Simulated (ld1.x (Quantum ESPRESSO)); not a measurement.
**Pseudopotential generation for selenium: RRKJ, PBE**

Do these settings give a usable potential? It is generated, then checked for transferability, scattering, ghosts and hardness.

Program: ld1.x (Quantum ESPRESSO) 7.5. Reference atom: PBE, scalar-relativistic, spherical and spin-unpolarised. All values are calculated.

**1. Starting point**

The settings as typed:

* element: selenium (Se, Z = 34)
* type: norm-conserving RRKJ (Kleinman–Bylander form)
* frozen core: [Ar]
* valence charge: 16
* reference configuration: 3d10 4s2 4p2 (charge +2)
* partial waves: 4p (bound): rc 1.70 bohr; 3d (bound): rc 0.70 bohr; 4s (bound): rc 1.45 bohr
* local potential: the s channel
* core correction: Bessel-smoothed model core, default radius (core density twice the valence density)

An earlier all-electron run gives the scale for the radii.

All-electron outer shells of the reference configuration (PBE, scalar-relativistic, ld1.x):

| shell | level (eV) | outermost node (bohr) | outermost maximum (bohr) |
| --- | --- | --- | --- |
| 3p | -175.72 | 0.21 | 0.50 |
| 3d | -75.82 | – | 0.45 |
| 4s | -37.63 | 0.70 | 1.47 |
| 4p | -25.46 | 0.73 | 1.69 |
| 4f | -4.10 | – | 5.54 |

**2. The generation run**

File Se.in:

```
 &input
   title='Se', zed=34., rel=1, dft='PBE', iswitch=3,
   config='[Ar] 3d10 4s2 4p2',
   nld=3, rlderiv=1.85, eminld=-8.0, emaxld=5.0, deld=0.04
 /
 &inputp
   pseudotype=2, tm=.false., lloc=0,
   nlcc=.true., new_core_ps=.true.,
   file_pseudopw='Se.UPF', file_wfcaegen='ae.wfc', file_wfcncgen='nc.wfc', file_beta='beta', file_chi='chi'
 /
3
4P  2  1   2.00   0.00  1.70  1.70  0.0
3D  3  2  10.00   0.00  0.70  0.70  0.0
4S  1  0   2.00   0.00  1.45  1.45  0.0
 &test
   configts(1)='3d10 4s2 4p2'
 /
```

Run with:

```console
$ ld1.x < Se.in > Se.out
```

The output, Se.out (without the banner and most projector matrices):

```text
     Program LD1 v.7.5
     --------------------------- All-electron run ----------------------------

     Se
     scalar relativistic calculation

     atomic number is 34.00
     dft =PBE   lsd =0 sic =0 latt =0  beta=0.20 tr2=1.0E-14
     Exchange-correlation= PBE
                           (   1   4   3   4   0   0   0)
     mesh =1211 r(mesh) =  99.34906 a.u. xmin = -7.00 dx = 0.01250
     1 Ry =  13.60569312 eV, c = 137.03599908

     n l     nl                  e(Ry)          e(Ha)          e(eV)
     1 0     1S 1( 2.00)      -920.8126      -460.4063    -12528.2931
     2 0     2S 1( 2.00)      -119.8100       -59.9050     -1630.0983
     2 1     2P 1( 6.00)      -105.5841       -52.7921     -1436.5453
     3 0     3S 1( 2.00)       -17.3650        -8.6825      -236.2625
     3 1     3P 1( 6.00)       -12.9154        -6.4577      -175.7232
     3 2     3D 1(10.00)        -5.5723        -2.7862       -75.8155
     4 0     4S 1( 2.00)        -2.7661        -1.3830       -37.6347
     4 1     4P 1( 2.00)        -1.8715        -0.9358       -25.4636

     final scf error:  3.9E-15 reached in  22 iterations

     Etot =   -4857.638255 Ry,   -2428.819128 Ha,  -66091.535400 eV

     Ekin =    4957.022770 Ry,    2478.511385 Ha,   67443.730618 eV
     Encl =  -11658.492863 Ry,   -5829.246432 Ha, -158621.876171 eV
     Eh   =    2018.166096 Ry,    1009.083048 Ha,   27458.548576 eV
     Exc  =    -174.334259 Ry,     -87.167129 Ha,   -2371.938424 eV

     normalization and overlap integrals

     s(1S/1S) =  1.000000  <r> =   0.0441  <r2> =    0.0026  r(max) =   0.0287
     s(2S/2S) =  1.000000  <r> =   0.1959  <r2> =    0.0453  r(max) =   0.1651
     s(2P/2P) =  1.000000  <r> =   0.1711  <r2> =    0.0359  r(max) =   0.1318
     s(3S/3S) =  1.000000  <r> =   0.5739  <r2> =    0.3792  r(max) =   0.5021
     s(3P/3P) =  1.000000  <r> =   0.5893  <r2> =    0.4074  r(max) =   0.5021
     s(3D/3D) =  1.000000  <r> =   0.6285  <r2> =    0.4931  r(max) =   0.4544
     s(4S/4S) =  1.000000  <r> =   1.6916  <r2> =    3.2504  r(max) =   1.4713
     s(4P/4P) =  1.000000  <r> =   1.9879  <r2> =    4.5275  r(max) =   1.6882

     ------------------------ End of All-electron run ------------------------

     --------------------- Generating NC pseudopotential ---------------------

      Generating local pot.: lloc=0, matching radius rcloc =   1.4500

      Computing core charge for nlcc:

       r > 0.26 : true rho core
      Core charge pseudized with two Bessel functions
      Integrated core pseudo-charge :  15.37

      Wfc   4P  rcut= 1.688  Estimated cut-off energy=       60.90 Ry
      This function has    0 nodes for 0 < r <    1.688

      Wfc   3D  rcut= 0.704  Estimated cut-off energy=      471.05 Ry
      This function has    0 nodes for 0 < r <    0.704

     ------------------- End of pseudopotential generation -------------------

     [... the all-electron block is printed once more ...]


     Computing logarithmic derivative in   1.85412

       Warning: n=3, l=2 expected 0 nodes, found 1
       Setting wfc to zero for this iteration
       (This warning will only be printed once per wavefunction)

     Computing logarithmic derivative in   1.85412
     Computing the partial wave expansion
       no projector for channel:   0
     R is outside the sphere for l=    1 j= 0.00
     R is outside the sphere for l=    2 j= 0.00

     ---------------------- Testing the pseudopotential ----------------------

     Se
     scalar relativistic calculation

     atomic number is 34.00   valence charge is 16.00
     dft =PBE   lsd =0 sic =0 latt =0  beta=0.20 tr2=1.0E-14
     mesh =1211 r(mesh) =  99.34906 xmin = -7.00 dx = 0.01250

     n l     nl             e AE (Ry)        e PS (Ry)    De AE-PS (Ry)
     3 2     3D   1(10.00)       -5.57233       -5.57233        0.00000
     1 0     4S   1( 2.00)       -2.76610       -2.76611        0.00001
     2 1     4P   1( 2.00)       -1.87154       -1.87155        0.00001

     eps = 9.0E-15  iter = 18

     Etot =   -4857.638255 Ry,   -2428.819128 Ha,  -66091.535400 eV
     Etotps =  -337.482528 Ry,    -168.741264 Ha,   -4591.683715 eV

     Ekin =     344.177932 Ry,     172.088966 Ha,    4682.779319 eV
     Encl =    -351.116688 Ry,    -175.558344 Ha,   -4777.185908 eV
     Ehrt =     200.602102 Ry,     100.301051 Ha,    2729.330633 eV
     Ecxc =    -114.890726 Ry,     -57.445363 Ha,   -1563.167954 eV
     (Ecc =     -76.353674 Ry,     -38.176837 Ha,   -1038.844662 eV)
     Epseu=    -416.255148 Ry,    -208.127574 Ha,   -5663.439804 eV

     ---------------------- End of pseudopotential test ----------------------
```

Run time: 1.6 s. Hardware: 1 thread of Neoverse-V1, shared host. (Generation and the later configuration tests together.)

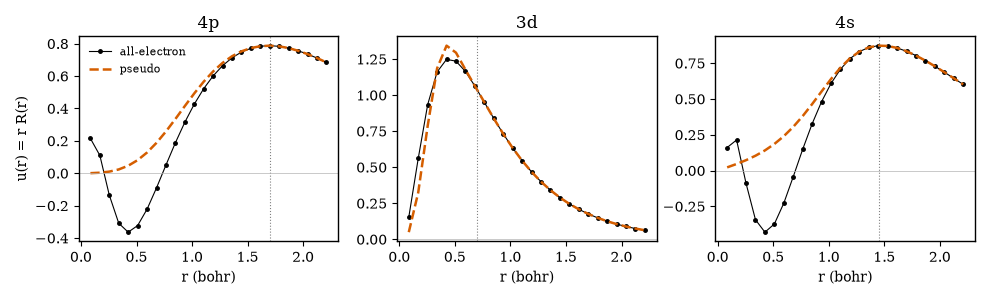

All-electron and pseudo partial waves (4p, 3d, 4s), with the matching radii dotted. The curves join 26 sampled radii, too few to resolve the innermost nodes.

**3. Testing the new file in other configurations**

File Se.test.in:

```
 &input
   title='Se', zed=34., rel=1, dft='PBE', iswitch=2,
   config='[Ar] 3d10 4s2 4p2'
 /
 &test
   file_pseudo='Se.UPF', nconf=8,
   configts(1)='3d10 4s2 4p2',
   configts(2)='3d10 4s2 4p4',
   configts(3)='3d10 4s2 4p3',
   configts(4)='3d10 4s2 4p1',
   configts(5)='3d10 4s1 4p5',
   configts(6)='3d10 4s0 4p6',
   configts(7)='3d10 4s2 4p4.3',
   configts(8)='3d10 4s2 4p3.5'
 /
```

Run with:

```console
$ ld1.x < Se.test.in > Se.test.out
```

Se.test.out, the pseudopotential blocks, each with the warnings that came before it:

```text
     Warning: n=3, l=2 expected 0 nodes, found 1
     ---------------------- Testing the pseudopotential ----------------------

     Se
     scalar relativistic calculation

     atomic number is 34.00   valence charge is 16.00
     dft =PBE   lsd =0 sic =0 latt =0  beta=0.20 tr2=1.0E-14
     mesh =1211 r(mesh) =  99.34906 xmin = -7.00 dx = 0.01250

     n l     nl             e AE (Ry)        e PS (Ry)    De AE-PS (Ry)
     3 2     3D   1(10.00)       -5.57233       -5.57233        0.00000
     1 0     4S   1( 2.00)       -2.76610       -2.76611        0.00001
     2 1     4P   1( 2.00)       -1.87154       -1.87155        0.00001

     eps = 8.3E-15  iter = 15

     Etot =   -4857.638255 Ry,   -2428.819128 Ha,  -66091.535400 eV
     Etotps =  -337.482526 Ry,    -168.741263 Ha,   -4591.683686 eV

     Ekin =     344.177937 Ry,     172.088968 Ha,    4682.779388 eV
     Encl =    -351.116687 Ry,    -175.558344 Ha,   -4777.185896 eV
     Ehrt =     200.602101 Ry,     100.301051 Ha,    2729.330631 eV
     Ecxc =    -114.890726 Ry,     -57.445363 Ha,   -1563.167956 eV
     (Ecc =     -76.353674 Ry,     -38.176837 Ha,   -1038.844662 eV)
     Epseu=    -416.255152 Ry,    -208.127576 Ha,   -5663.439853 eV

     ---------------------- End of pseudopotential test ----------------------

     ---------------------- Testing the pseudopotential ----------------------

     Se
     [...]
     n l     nl             e AE (Ry)        e PS (Ry)    De AE-PS (Ry)
     3 2     3D   1(10.00)       -3.90463       -3.92172        0.01709  !
     1 0     4S   1( 2.00)       -1.27058       -1.27079        0.00021
     2 1     4P   1( 4.00)       -0.47858       -0.47847       -0.00010

     eps = 7.2E-15  iter = 22

     Etot =   -4859.930912 Ry,   -2429.965456 Ha,  -66122.728588 eV
     Etotps =  -339.775564 Ry,    -169.887782 Ha,   -4622.882049 eV
     dEtot_ae =      -2.292657 Ry
     dEtot_ps =      -2.293037 Ry,   Delta E=       0.000380 Ry

     [...]
     ---------------------- End of pseudopotential test ----------------------

     ---------------------- Testing the pseudopotential ----------------------

     Se
     [...]
     n l     nl             e AE (Ry)        e PS (Ry)    De AE-PS (Ry)
     3 2     3D   1(10.00)       -4.67522       -4.68621        0.01100  !
     1 0     4S   1( 2.00)       -1.97407       -1.97426        0.00019
     2 1     4P   1( 3.00)       -1.13236       -1.13239        0.00004

     eps = 5.0E-15  iter = 19

     Etot =   -4859.133820 Ry,   -2429.566910 Ha,  -66111.883602 eV
     Etotps =  -338.978377 Ry,    -169.489189 Ha,   -4612.035776 eV
     dEtot_ae =      -1.495565 Ry
     dEtot_ps =      -1.495851 Ry,   Delta E=       0.000286 Ry

     [...]
     ---------------------- End of pseudopotential test ----------------------

     ---------------------- Testing the pseudopotential ----------------------

     Se
     [...]
     n l     nl             e AE (Ry)        e PS (Ry)    De AE-PS (Ry)
     3 2     3D   1(10.00)       -6.57383       -6.55695       -0.01688  !
     1 0     4S   1( 2.00)       -3.62504       -3.62444       -0.00061
     2 1     4P   1( 1.00)       -2.67637       -2.67572       -0.00065

     eps = 2.8E-16  iter = 14

     Etot =   -4855.369484 Ry,   -2427.684742 Ha,  -66060.667194 eV
     Etotps =  -335.213650 Ry,    -167.606825 Ha,   -4560.814052 eV
     dEtot_ae =       2.268771 Ry
     dEtot_ps =       2.268876 Ry,   Delta E=      -0.000105 Ry

     [...]
     ---------------------- End of pseudopotential test ----------------------

     ---------------------- Testing the pseudopotential ----------------------

     Se
     [...]
     n l     nl             e AE (Ry)        e PS (Ry)    De AE-PS (Ry)
     3 2     3D   1(10.00)       -4.02159       -4.04554        0.02394  !
     1 0     4S   1( 1.00)       -1.33128       -1.33211        0.00083
     2 1     4P   1( 5.00)       -0.52385       -0.52366       -0.00020

     eps = 7.3E-15  iter = 21

     Etot =   -4859.131139 Ry,   -2429.565570 Ha,  -66111.847122 eV
     Etotps =  -338.975080 Ry,    -169.487540 Ha,   -4611.990913 eV
     dEtot_ae =      -1.492884 Ry
     dEtot_ps =      -1.492554 Ry,   Delta E=      -0.000330 Ry

     [...]
     ---------------------- End of pseudopotential test ----------------------

     ---------------------- Testing the pseudopotential ----------------------

     Se
     [...]
     n l     nl             e AE (Ry)        e PS (Ry)    De AE-PS (Ry)
     3 2     3D   1(10.00)       -4.13339       -4.16567        0.03229  !
     1 0     4S   1( 0.00)       -1.38798       -1.38973        0.00175
     2 1     4P   1( 6.00)       -0.56637       -0.56619       -0.00018

     eps = 5.2E-15  iter = 21

     Etot =   -4858.316587 Ry,   -2429.158293 Ha,  -66100.764575 eV
     Etotps =  -338.159008 Ry,    -169.079504 Ha,   -4600.887694 eV
     dEtot_ae =      -0.678332 Ry
     dEtot_ps =      -0.676482 Ry,   Delta E=      -0.001850 Ry

     [...]
     ---------------------- End of pseudopotential test ----------------------

     ---------------------- Testing the pseudopotential ----------------------

     Se
     [...]
     n l     nl             e AE (Ry)        e PS (Ry)    De AE-PS (Ry)
     3 2     3D   1(10.00)       -3.70386       -3.72195        0.01809  !
     1 0     4S   1( 2.00)       -1.08231       -1.08254        0.00023
     2 1     4P   1( 4.30)       -0.30396       -0.30383       -0.00013

     eps = 4.6E-15  iter = 23

     Etot =   -4860.047981 Ry,   -2430.023990 Ha,  -66124.321392 eV
     Etotps =  -339.892616 Ry,    -169.946308 Ha,   -4624.474630 eV
     dEtot_ae =      -2.409726 Ry
     dEtot_ps =      -2.410090 Ry,   Delta E=       0.000364 Ry

     [...]
     ---------------------- End of pseudopotential test ----------------------

     ---------------------- Testing the pseudopotential ----------------------

     Se
     [...]
     n l     nl             e AE (Ry)        e PS (Ry)    De AE-PS (Ry)
     3 2     3D   1(10.00)       -4.27213       -4.28673        0.01460  !
     1 0     4S   1( 2.00)       -1.60936       -1.60957        0.00021
     2 1     4P   1( 3.50)       -0.79310       -0.79307       -0.00003

     eps = 2.3E-15  iter = 21

     Etot =   -4859.614169 Ry,   -2429.807084 Ha,  -66118.419074 eV
     Etotps =  -339.458802 Ry,    -169.729401 Ha,   -4618.572282 eV
     dEtot_ae =      -1.975914 Ry
     dEtot_ps =      -1.976275 Ry,   Delta E=       0.000362 Ry

     [...]
     ---------------------- End of pseudopotential test ----------------------
```

The tests as a table, with energies relative to 3d10 4s2 4p2.

| valence configuration | charge | ΔE all-electron (eV) | error AE − PS (meV) |
| --- | --- | --- | --- |
| 3d10 4s2 4p4 | 0 | -31.193 | +5.2 |
| 3d10 4s2 4p3 | +1 | -20.348 | +3.9 |
| 3d10 4s2 4p1 | +3 | 30.868 | -1.4 |
| 3d10 4s1 4p5 | 0 | -20.312 | -4.5 |
| 3d10 4s0 4p6 | 0 | -9.229 | -25 |
| 3d10 4s2 4p4.3 | -0.3 | -32.786 | +5.0 |
| 3d10 4s2 4p3.5 | +0.5 | -26.884 | +4.9 |

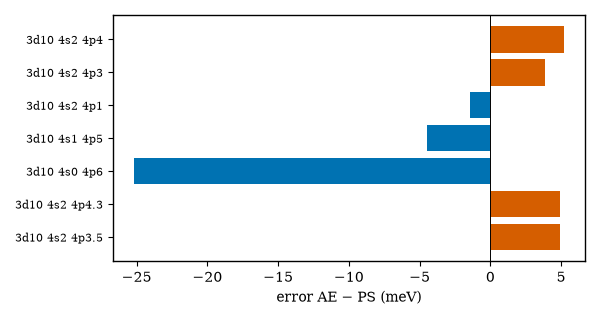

Error of the potential in each test configuration.

**4. Scattering by logarithmic derivatives**

Taken from the files of the generation run. The phase is arctan(r·u′/u) with u = r·R, unwrapped, with energies in Ry. A pole is an energy at which the radial function vanishes at the test radius. The pseudo phase is shifted by a multiple of π to meet the all-electron one at the reference energy. Levels narrower than the energy grid can be missing from the poles. The last column is the largest difference on the grid between −1 and +1 Ry.

| channel | radius (bohr) | reference (Ry) | poles AE | poles PS | window around the reference with phases within 0.05 rad (Ry) | largest difference near zero (rad) |
| --- | --- | --- | --- | --- | --- | --- |
| s | 1.85 | -2.77 | 0.15 | 0.06 | below 3.4 | 0.010 |
| p | 1.85 | -1.87 | 1.91 | 2.01 | the whole range | 0.004 |
| d | 1.85 | -5.57 | -5.50, 4.83 | -5.50 | below -2.0 | 0.785 |

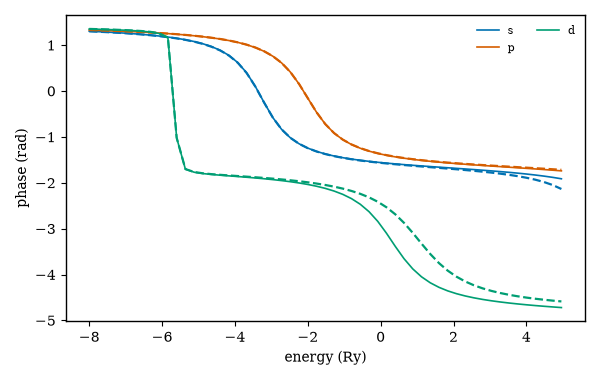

All-electron (solid) and pseudo (dashed) phases against energy.

**5. Plane-wave convergence, by spherical Bessel functions**

This step uses the generator's waves and projectors in a separate script. Basis: spherical Bessel functions vanishing at 20 bohr, q² up to the cutoff; potential fixed at the reference.

All-electron valence levels (Ry): 4p -1.8715, 3d -5.5723, 4s -2.7661. The lowest levels of each channel (Ry) by cutoff; the last column sums, over occupied levels, occupation times the distance from the level at 400 Ry. A positive value at high cutoff is not a bound level.

| cutoff (Ry) | p #1 | d #1 | s #1 | f #1 | Σ f·Δε (mRy) |
| --- | --- | --- | --- | --- | --- |
| 8 | -1.7968 | -0.8471 | -2.5824 | -0.2994 | 47766.3 |
| 25 | -1.8550 | -0.8722 | -2.7554 | -0.3000 | 47052.6 |
| 50 | -1.8715 | -0.8865 | -2.7654 | -0.3000 | 46856.3 |
| 100 | -1.8716 | -1.2674 | -2.7661 | -0.3000 | 43046.3 |
| 180 | -1.8716 | -4.6521 | -2.7661 | -0.3000 | 9198.7 |
| 400 | -1.8716 | -5.5720 | -2.7661 | -0.3000 | 0.0 |

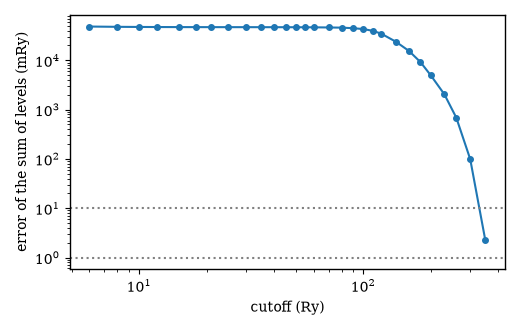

Occupation-weighted error of the valence levels against the cutoff; the dotted lines mark 10 and 1 mRy.

The sum stays within 10 mRy only somewhere over 300 Ry and within 1 mRy only somewhere over 300 Ry. The sum leaves out empty levels, which can need more. Ghost test: no level below the all-electron spectrum of its channel (p, d, s, f tested).

**6. What came out**

| quantity | value |
| --- | --- |
| cutoffs for 10 and 1 mRy, occupied levels | over 300 Ry and over 300 Ry |
| bound ghosts | none found |
| largest test error (AE − PS) | -25 meV, for 3d10 4s0 4p6 |
| largest phase difference near zero energy, channels read | 0.785 rad |

In words: The worst unpolarised test, 3d10 4s0 4p6, is off by 25 meV on 9.2 eV; by total energies transferability rates as fair. It counts as very hard, with over 300 Ry needed at the looser tolerance. The slowest occupied level is 3d: taken alone it needs over 300 Ry to come within 1 mRy, against 50 Ry for 4s. It is free of bound ghosts as far as tested. Of the channels read, d scatters worst near zero energy, by up to 0.79 rad. All of this concerns the isolated atom, not yet a solid.
